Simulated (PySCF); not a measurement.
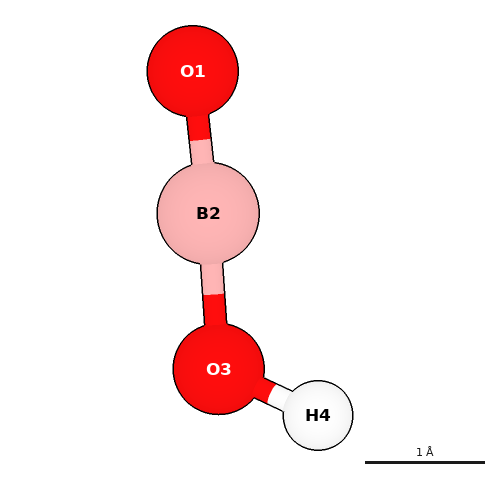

The view is orthographic, and the bar gives the scale. Computed geometry: PBE0-D4/def2-TZVP optimisation. No frequency run is at hand to confirm it as a minimum.

Reconstruct the coordinates (Å) as seen: x to the right, y up, z towards the viewer, origin at the mean of the atomic positions.

```xyz
4
BHO2
O   -0.35   1.66   0.01
B   -0.22   0.46  -0.04
O   -0.13  -0.86  -0.11
H    0.71  -1.25   0.13
```

The PBE0-D4/def2-TZVP run behind this (4 atoms in its input) needed 16 s of wall time on 2 threads of Arm Neoverse V1. The host was shared with other jobs.
